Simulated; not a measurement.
# Ti3C2: one candidate structure

Where does Ti3C2 go from the start given, anti-A-type sesquioxide type (P-3m1, No. 164)?

Method: DFT PBE, scalar-relativistic, plane waves, PAW.

### Step 1. The system as given

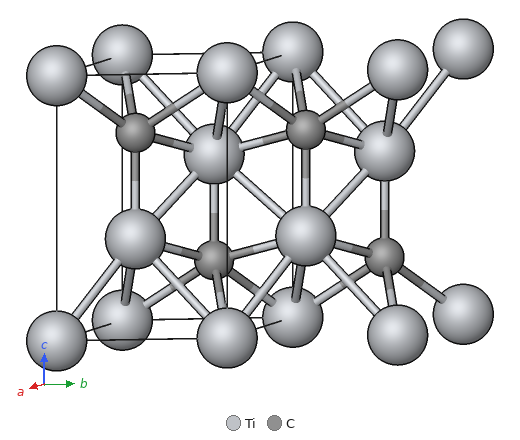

Start, viewed slightly off an axis; titanium light grey, carbon grey. 1×2×1 cells are drawn. Atoms on the faces are drawn again on the opposite ones.

As a file:

```cif
data_structure
_symmetry_space_group_name_H-M 'P-3m1'
_symmetry_Int_Tables_number 164
_cell_length_a 3.5627
_cell_length_b 3.5627
_cell_length_c 5.5431
_cell_angle_alpha 90.000
_cell_angle_beta 90.000
_cell_angle_gamma 120.000
_cell_volume 60.93
loop_
_atom_site_label
_atom_site_type_symbol
_atom_site_symmetry_multiplicity
_atom_site_Wyckoff_symbol
_atom_site_fract_x
_atom_site_fract_y
_atom_site_fract_z
_atom_site_occupancy
Ti1 Ti 1 a 0.00000 0.00000 0.00000 1
Ti2 Ti 2 d 0.33333 0.66667 0.64500 1
C1 C 2 d 0.33333 0.66667 0.24500 1
```

### Step 2. A first look at the start

File input.yaml:

```yaml
crystal:
  lattice:
    - [3.5627486389, 0.0, 0.0]
    - [-1.7813743194, 3.0854308286, 0.0]
    - [0.0, 0.0, 5.5430581615]
  atoms:
    - { symbol: Ti, position: [0.0, 0.0, 0.0] }
    - { symbol: Ti, position: [0.3333333333, 0.6666666667, 0.645] }
    - { symbol: Ti, position: [0.6666666667, 0.3333333333, 0.355] }
    - { symbol: C, position: [0.3333333333, 0.6666666667, 0.245] }
    - { symbol: C, position: [0.6666666667, 0.3333333333, 0.755] }
basis:
  ecutwfc: 420
kpoints:
  mp_grid: { grid: [6, 6, 4] }
hamiltonian:
  xc: pbe
scf:
  occupations: { method: gaussian, width: 0.1 }
  lower_state_search: "off"
output:
  forces: true
  stress: true
  eigenvalues: true
```

On the command line:

```bash
$ dft run input.yaml --threads 1 --pin off --max-ram 2560MiB --backend cpu --events-out ev --progress --plain --runs-dir out
```

Output (excerpt; [...] marks lines left out):

```text
[...]
SCF converged after 7 iterations
Free energy (F): -8002.707142 eV
[...]
E sigma→0 (E₀):  -8002.697756 eV
Entropy (-TS):   -0.018772 eV (-3.754 meV/atom)
Fermi energy:    13.671633 eV
[...]
--- Forces (eV/Å), atoms counted from 1 ---
  atom   1  Ti     0.00000000    -0.00000000     0.00000000
  atom   2  Ti     0.00000000     0.00000000     1.69136682
  atom   3  Ti    -0.00000000    -0.00000000    -1.69136682
  atom   4  C      0.00000000     0.00000000    -0.71519958
  atom   5  C     -0.00000000    -0.00000000     0.71519958
[...]
--- Stress (GPa, compression-positive) ---
      -10.060854      -0.000000       0.000000
        0.000000     -10.060854      -0.000000
        0.000000      -0.000000       4.794301
  P = ⅓ Tr σ = -5.1091 GPa (-51.091 kbar)
--- Band table (eV; the first three rows and the last of 24) ---
  k-point 0: bands = ["-43.3424", "-42.7743", "-42.5670", "-19.6635", "-19.5530", "-19.5530", "-19.2030", "-19.1417", "-19.1417", "-18.8119", "-18.8119", "-18.7552", "2.1536", "3.7999", "9.0405", "10.4758", "10.4758", "10.6004", "10.6004", "11.8153", "12.7826", "12.7826", "14.6950", [...]
[...]
```

It took 2.2 s on 1 thread of Arm Neoverse V1, shared host; peak memory 0.33 GiB.

From the probe: pressure -5.1 GPa, largest force 1.69 eV/Å, gap on this mesh none (metal). With stress or forces this large, a rough relaxation on a coarse mesh goes ahead of the careful one.

(Part 1 of 3 ends here.)
